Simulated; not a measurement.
**Run report: AlIn₂N₃, single-point calculation**

The run: single-point calculation of AlIn₂N₃ (Imm2, 6 atoms in the cell). Method and program: DFT, PBEsol, plane waves, PAW, no spin polarisation.

The structure was made by a generator, so it may or may not be a known phase. Figures and captions count atoms from 1; the log counts them from 0 in places.

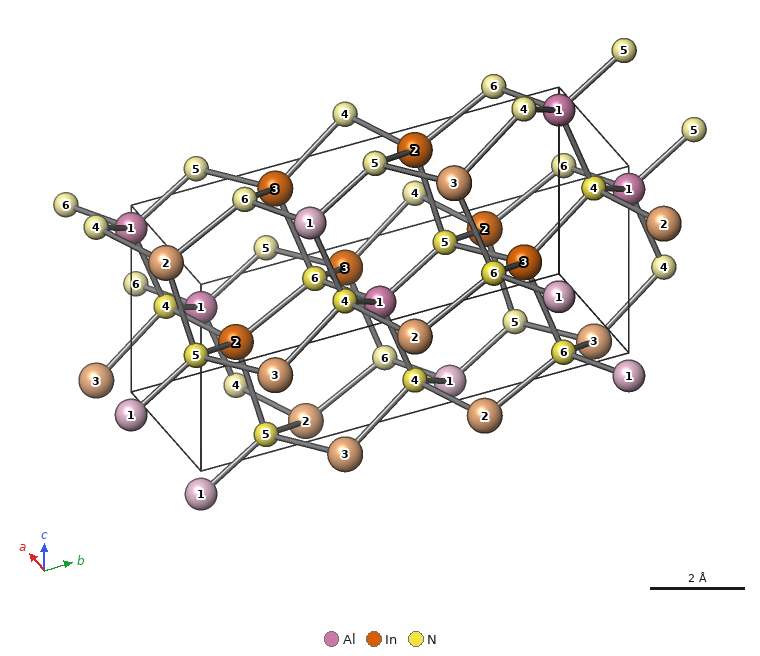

**Figure 1.** The structure as given in the input (ball-and-stick view of the cell 2 times as large as that of the calculation, set on its symmetry axes, seen at an oblique angle; neighbours outside the cell are drawn fainter; atoms are numbered from 1 in the order of the input). Near neighbours in the crystal (not all of them lie inside the picture): Al has 4 N at 1.90 to 1.97 Å; In has 4 N at 2.16 to 2.20 Å; N has 2 Al at 1.97 Å and 2 In at 2.20 Å; N has 1 Al at 1.90 Å and 3 In at 2.16 to 2.18 Å.

## Input file
```yaml
crystal:
  lattice:
    - [-1.6957171039, 5.128422507, 2.419044401]
    - [1.6957171039, -5.128422507, 2.419044401]
    - [1.6957171039, 5.128422507, -2.419044401]
  atoms:
    - { symbol: Al, position: [0.877039286, 0.877039286, 0.0] }
    - { symbol: In, position: [0.5398909546, 0.8767934259, 0.6630975287] }
    - { symbol: In, position: [0.2136958972, 0.8767934259, 0.3369024713] }
    - { symbol: "N", position: [0.6715142979, 0.1715142979, 0.5] }
    - { symbol: "N", position: [0.2521888883, 0.0998404669, 0.1523484214] }
    - { symbol: "N", position: [0.9474920455, 0.0998404669, 0.8476515786] }
kpoints:
  mp_grid: { grid: [12, 12, 12] }
hamiltonian:
  xc: pbesol
scf:
  occupations: { method: gaussian, width: 0.02 }
output:
  forces: true
  eigenvalues: true
  stress: true
```

Machine: 1 thread of AMD EPYC (Zen 3), 189 GiB of memory available, shared host.

Launch command:
```bash
dft run input.yaml --threads 1 --pin off --max-ram 2560MiB --backend cpu --events-out ev --progress --plain --runs-dir out
```

## The program's output
```
basis.fft_grid_basis auto: the FFT boxes are laid along the combinations [[1, 1, 0], [0, 1, 1], [0, 0, 1]] of the cell's own vectors, 4.838, 3.391 and 5.918 Å long. The dense box has 36×24×40 points. Along the cell's own vectors, as sized, it would have 40×40×40, 1.85 times as many. Of the 4 symmetry operations that the crystal satisfies within crystal.symmetry.tolerance (time reversal apart; of a slab, those that keep its plane) the dense box along the cell's own vectors carries 4, and the one as laid loses 3 of those. basis.fft_grid_basis: typed keeps the cell's own vectors: state it where this run's energies or levels are differenced outside the engine with another run's, or held beside a run that keeps those vectors.
Engine: dft, x86_64-unknown-linux-gnu
Pseudopotentials: kind: paw
Pseudopotential: Al, paw, valence charge 3, recommended cutoff 420 eV (normal), Al.paw
Pseudopotential: In, paw, valence charge 13, recommended cutoff 420 eV (normal), In.paw
Pseudopotential: N, paw, valence charge 5, recommended cutoff 420 eV (normal), N.paw
Functional definition: PBEsol
  exchange = pbesol_x
  correlation = pbesol_c
Crystal: 6 atoms, lattice volume = 84.147 Å³
Basis set: ecut = 420 eV, 1629 PW (Γ), FFT grids on a1+a2, a2+a3, a3, exchange–correlation on 72×48×80 points (8 copies of the dense FFT grid, shifted against one another)
Bands: 28, of which v1, the nominal top of the filled ones, is band 22 counted from 1 (21 counted from 0)
Symmetry: 4 space group operations
Space group: Imm2 (ITA 44), of the structure as read, at distance tolerance 4.4e-5 Å
k-points: 280 of 1728 (time reversal used)
Non-local potential: Al, projectors of the file, l = 0: 2, l = 1: 2, l = 2: 1
Non-local potential: In, projectors of the file, l = 0: 2, l = 1: 2, l = 2: 2, l = 3: 2
Non-local potential: N, projectors of the file, l = 0: 2, l = 1: 2, l = 2: 1
PAW form: soft (Blöchl's): semilocal exchange-correlation on the pseudo side does not see the compensation charge
PAW frozen core: Al, regenerated for the run's functional, and the local potential with it (the file was generated under x = pbe(κ = 0.804, μ = 0.2195149727645171), c = pbe(β = 0.06672455060314922))
PAW frozen core: In, regenerated for the run's functional, and the local potential with it (the file was generated under x = pbe(κ = 0.804, μ = 0.2195149727645171), c = pbe(β = 0.06672455060314922))
PAW frozen core: N, regenerated for the run's functional, and the local potential with it (the file was generated under x = pbe(κ = 0.804, μ = 0.2195149727645171), c = pbe(β = 0.06672455060314922))
PAW one-centre angular grid: Al, 110 points (default); XC on 64 Gauss nodes
PAW one-centre angular grid: In, 590 points (default); XC on 64 Gauss nodes
PAW one-centre angular grid: N, 110 points (default); XC on 64 Gauss nodes
Initial density: superposition of atomic densities (neutral atoms: chi_scale 0, normalization atom), corrected by the library's trained network
Initial wavefunctions: pseudopotential atomic-orbital guess
Functional: x = pbesol(κ = 0.804, μ = 0.12345679012345678), c = pbesol(β = 0.046)
SCF iter   1: F=—  HF=-12713.453803 eV  |F-HF|=—  |Δ(HF+E_count)|=         —  Δρ=1.35e-2  dr2=1.76e-1  ethr=1.77e-3  ⟨swp⟩=6.7  Hψ=36687  notcnv=0
preconditioner: auto → Resta (q_TF=auto, 2.449 Å⁻¹)  ε∞=4.5  [insulator: Δε(μ)=0.324 eV  Ē_g=14.373 eV  σ=0.020 eV  W_gap=1.00  n_scr=18 (ndim 8)  ℏωp=26.9 eV  f_vac=0.000  D(μ)=0.00/eV (n_scr^D=0)  ε∞_Penn≈4.5]
SCF iter   2: F=—  HF=-12713.414539 eV  |F-HF|=—  |Δ(HF+E_count)|=   3.93e-2  Δρ=4.86e-3  dr2=2.73e-2  ethr=3.99e-4  ⟨swp⟩=2.0  Hψ=11355  notcnv=0  defer=397
SCF iter   3: F=—  HF=-12713.408061 eV  |F-HF|=—  |Δ(HF+E_count)|=   6.48e-3  Δρ=9.29e-4  dr2=6.80e-4  ethr=6.20e-5  ⟨swp⟩=2.0  Hψ=11172  notcnv=0  defer=117
automatic band count: iteration 3 solves 27 bands in place of 28: the levels show a gap, and the empty bands left out lie too high to hold charge; the band table lists the bands solved (type scf.n_extra_bands for more)
SCF iter   4: F=—  HF=-12713.407920 eV  |F-HF|=—  |Δ(HF+E_count)|=   1.42e-4  Δρ=2.24e-4  dr2=3.95e-5  ethr=1.55e-6  ⟨swp⟩=2.0  Hψ=9939  notcnv=0  defer=117
SCF iter   5: F=—  HF=-12713.407913 eV  |F-HF|=—  |Δ(HF+E_count)|=   7.36e-6  Δρ=4.73e-5  dr2=2.60e-6  ethr=8.98e-8  ⟨swp⟩=2.2  Hψ=10907  notcnv=0  defer=117
SCF iter   6: F=—  HF=-12713.407913 eV  |F-HF|=—  |Δ(HF+E_count)|=   2.68e-7  Δρ=1.76e-5  dr2=2.29e-7  ethr=5.90e-9  ⟨swp⟩=2.6  Hψ=13753  notcnv=0  defer=117
SCF iter   7: F=-12713.407913 eV  HF=-12713.407913 eV  |F-HF|=2.80e-10  |Δ(HF+E_count)|=   2.94e-8  Δρ=2.00e-6  dr2=2.94e-9  ethr=2.27e-10  ⟨swp⟩=7.2  Hψ=28151  notcnv=0
SCF 1 converged in 7 iterations: F = -12713.407913 eV  dr2 = 2.94e-9
  greatest PAW one-centre occupation: 0.984 electrons in one spin orbital (limit 2), on the In atom at site 1 (counted from 0), in its partial waves of l = 2
```

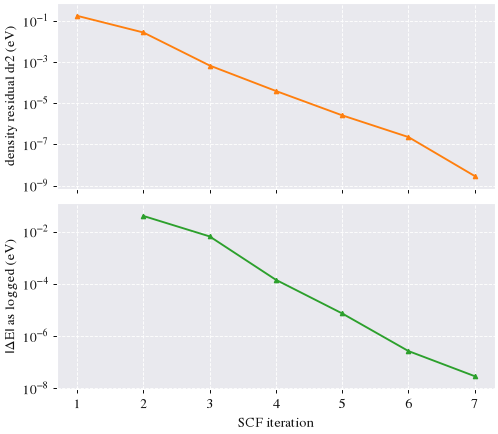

**Figure 2.** Convergence of the self-consistent field: density residual dr2 and size of the energy change against the SCF iteration. The residual falls at every step.

```
SCF converged after 7 iterations
Free energy (F): -12713.407913 eV
Harris-Foulkes:  -12713.407913 eV  (|F-HF|=2.80e-10)
Internal energy: -12713.407913 eV  (E = F + TS)
E sigma→0 (E₀):  -12713.407913 eV
Fermi energy:    8.833493 eV
--- Per-component energies (eV) ---
  E_band       = -7.631029
  E_kinetic    = 900.519928
  E_local      = -2920.354406  (includes V_loc(G=0)·N_el)
  E_nonlocal   = 887.252944
  E_hartree    = 1127.301827
  E_xc         = -643.022023
  E_vxc        = -454.885929  (∫ρ·V_xc dr)
  E_paw        = -8995.470066  (= ΣΔE_a)
  E_vpaw       = -674.769329  (= ΣTr[D̂ρ^β])
  E_aug_tail   = 0.000314  (compensation charges beyond the density's cutoff)
  E_ewald      = -3070.211670
  E_core_change = 0.575240  (= ΣΔE_core)
  E_smearing   = -0.000000  (= −TS)
  E_closure    = -0.000000  (closes the sum)
  Σ components = -12713.407913   (vs F -12713.407913, Δ=0.00e0)
--- Forces (eV/Å), atoms counted from 1 ---
  atom   1  Al    -0.00000000     0.00000000    -0.00968486
  atom   2  In     0.00000000     0.00464742    -0.01838185
  atom   3  In     0.00000000    -0.00464742    -0.01838185
  atom   4  N     -0.00000000     0.00000000    -0.13503492
  atom   5  N      0.00000000     0.11168383     0.09074416
  atom   6  N      0.00000000    -0.11168383     0.09074416
  max |Σ_I F_I| component: 4.82e-6 eV/Å
--- Stress (GPa, compression-positive) ---
       -4.349873       0.000000       0.000000
        0.000000      -4.471083       0.000000
        0.000000       0.000000      -4.569083
  P = ⅓ Tr σ = -4.4633 GPa (-44.633 kbar)
--- Band table (eV; the first three rows and the last of 280) ---
  k-point 0: bands = ["-6.0183", "-5.8168", "-5.5859", "-4.5934", "-4.5763", "-4.5594", "-4.4193", "-4.3507", "-4.3276", "-4.2907", "-4.2893", "-2.6806", "-2.5942", "3.3843", "4.1450", "4.9134", "5.0385", "6.6358", "7.5110", "8.2541", "8.4328", "8.6167", "9.0502", "13.6567", "13.7652", "14.8501", "15.6556"]
  k-point 1: bands = ["-5.9957", "-5.8097", "-5.5843", "-4.5890", "-4.5637", "-4.5178", "-4.4236", "-4.3561", "-4.3371", "-4.2952", "-4.2840", "-2.6934", "-2.5486", "3.4340", "4.1460", "4.9922", "5.1293", "6.4006", "7.3008", "7.9059", "8.2406", "8.4114", "9.6917", "13.6399", "13.9443", "15.0013", "15.6369"]
  k-point 2: bands = ["-5.9493", "-5.7925", "-5.5731", "-4.5584", "-4.5119", "-4.4439", "-4.4301", "-4.3669", "-4.3531", "-4.2919", "-4.2688", "-2.7096", "-2.4569", "3.5633", "4.1453", "5.2222", "5.3622", "5.8868", "6.8182", "7.0730", "8.0775", "8.2755", "10.4748", "13.5729", "14.0059", "15.3020", "15.7482"]
  k-point 279: bands = ["-6.0512", "-5.5851", "-5.5504", "-4.5470", "-4.5264", "-4.5047", "-4.3732", "-4.3379", "-4.2719", "-4.2269", "-4.0009", "-3.9191", "-2.7330", "3.5046", "4.5970", "5.6622", "6.2600", "6.3269", "7.0268", "7.2478", "8.0180", "8.5509", "11.5489", "11.8976", "12.2469", "15.0333", "15.9535"]
```

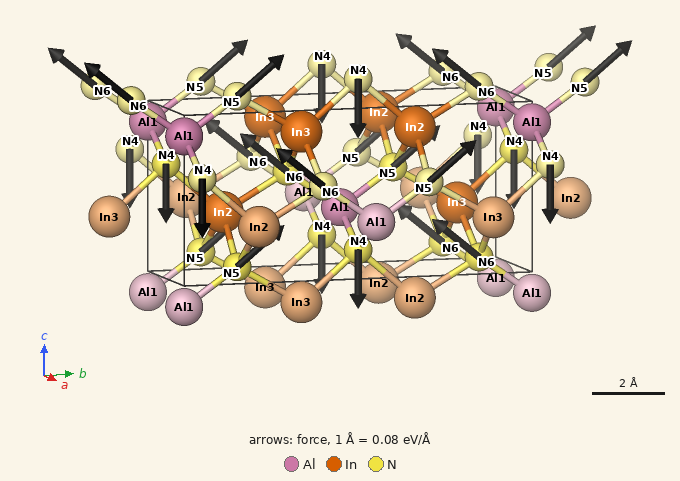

**Figure 3.** Forces on the atoms as black arrows (ball-and-stick view of the cell 2 times as large as that of the calculation, set on its symmetry axes, seen slightly off an axis; neighbours outside the cell are drawn fainter; atoms are numbered from 1 in the order of the input); the smallest are left out. The largest act on N5, N6 (0.14 eV/Å); N4 (0.14 eV/Å). The geometry is not a stationary point of this energy.

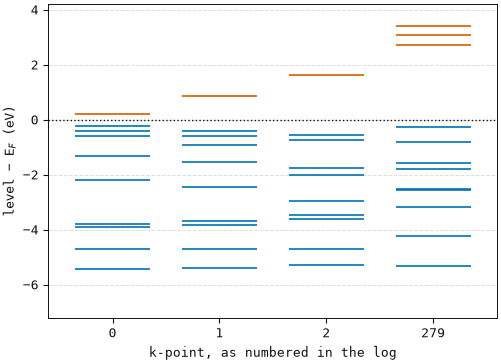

**Figure 4.** Kohn–Sham levels near the Fermi level (dotted) at the few k-points that the log prints; levels within 0.02 eV of each other stand side by side. Among these points the highest filled and lowest empty levels are 0.43 eV apart, which is the gap on the mesh.

## Key numbers

```json
{"quantity": "outcome", "value": "converged"}
{"quantity": "space group (tolerance 0.01 Å)", "value": "Imm2 (44)"}
{"quantity": "electrons treated", "value": "44"}
{"quantity": "free energy", "value": "−12713.4079 eV"}
{"quantity": "Fermi energy", "value": "8.833 eV"}
{"quantity": "gap on the k-point mesh", "value": "0.43 eV"}
{"quantity": "pressure", "value": "−4.46 GPa"}
{"quantity": "largest force (length of the vector)", "value": "0.144 eV/Å"}
{"quantity": "wall time", "value": "2.3 min"}
{"quantity": "peak memory", "value": "0.75 GiB"}
```

## Remarks

Settings chosen away from the usual ones: hamiltonian.xc set to pbesol (from pbe); basis.ecutwfc removed.
